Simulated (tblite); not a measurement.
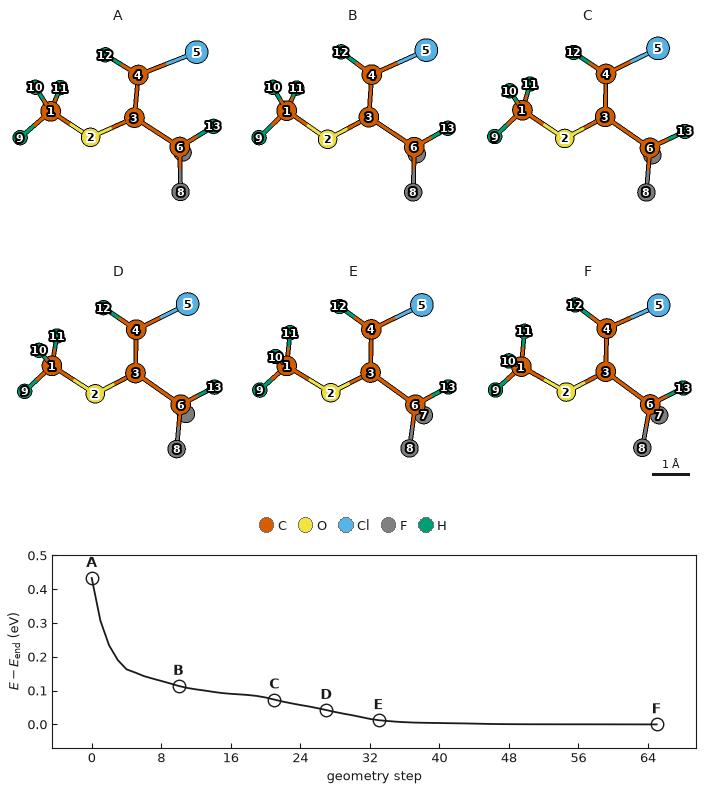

Frames of a relaxation of C₄H₅ClF₂O, marked on the history of the run. The picture is a ball-and-stick view, seen at a tilt.

Theory: GFN2-xTB geometry optimisation, gas phase (tblite 0.8.0). 

Q: What happens along the run?

A: The largest moves after the best rigid fit, 0.62 Å, are those of H10 and H11. By element the largest moves are H 0.62 Å, O 0.45 Å, F 0.27 Å, C 0.26 Å, Cl 0.24 Å. Near-neighbour distances that change, for instance: C4–Cl5 1.770 → 1.720 Å, C6–F7 1.382 → 1.352 Å, C1–H10 1.123 → 1.094 Å, C6–H13 1.127 → 1.099 Å. Bond angles that change, for instance: Cl5–C4–H12 120.9° → 113.3°, C1–O2–C3 125.8° → 118.8°, H9–C1–H10 103.8° → 109.7°. Among other motions, groups turn about O2–C3 by about 45°. Over 65 geometry steps the energy falls by 0.433 eV. From step 0 to 10: Cl5 moves most (0.16 Å), energy −0.319 eV. From step 10 to 21: H12 moves most (0.18 Å), energy −0.040 eV. From step 21 to 27: H11 moves most (0.18 Å), energy −0.031 eV. From step 27 to 33: H10 moves most (0.20 Å), energy −0.030 eV. From step 33 to 65: H10 moves most (0.13 Å), energy −0.012 eV.

```json
{"step": "0", "E − E(0), eV": "0.0000"}
{"step": "1", "E − E(0), eV": "-0.1264"}
{"step": "2", "E − E(0), eV": "-0.1994"}
{"step": "3", "E − E(0), eV": "-0.2427"}
{"step": "4", "E − E(0), eV": "-0.2702"}
{"step": "5", "E − E(0), eV": "-0.2797"}
{"step": "6", "E − E(0), eV": "-0.2902"}
{"step": "7", "E − E(0), eV": "-0.2976"}
{"step": "8", "E − E(0), eV": "-0.3046"}
{"step": "9", "E − E(0), eV": "-0.3118"}
{"step": "10", "E − E(0), eV": "-0.3194"}
{"step": "13", "E − E(0), eV": "-0.3331"}
{"step": "16", "E − E(0), eV": "-0.3427"}
{"step": "19", "E − E(0), eV": "-0.3490"}
{"step": "22", "E − E(0), eV": "-0.3658"}
{"step": "24", "E − E(0), eV": "-0.3758"}
{"step": "27", "E − E(0), eV": "-0.3908"}
{"step": "30", "E − E(0), eV": "-0.4062"}
{"step": "33", "E − E(0), eV": "-0.4208"}
{"step": "36", "E − E(0), eV": "-0.4266"}
{"step": "39", "E − E(0), eV": "-0.4288"}
{"step": "42", "E − E(0), eV": "-0.4300"}
{"step": "45", "E − E(0), eV": "-0.4315"}
{"step": "48", "E − E(0), eV": "-0.4325"}
{"step": "51", "E − E(0), eV": "-0.4328"}
{"step": "53", "E − E(0), eV": "-0.4329"}
{"step": "56", "E − E(0), eV": "-0.4329"}
{"step": "59", "E − E(0), eV": "-0.4330"}
{"step": "62", "E − E(0), eV": "-0.4332"}
{"step": "65", "E − E(0), eV": "-0.4332"}
```

Cost: the GFN2-xTB geometry optimisation behind this (13 atoms in its input) took 0.65 s (wall time) on one thread of Arm Neoverse N1, with a peak memory of 0.18 GiB. The host was shared, so the time is rough.
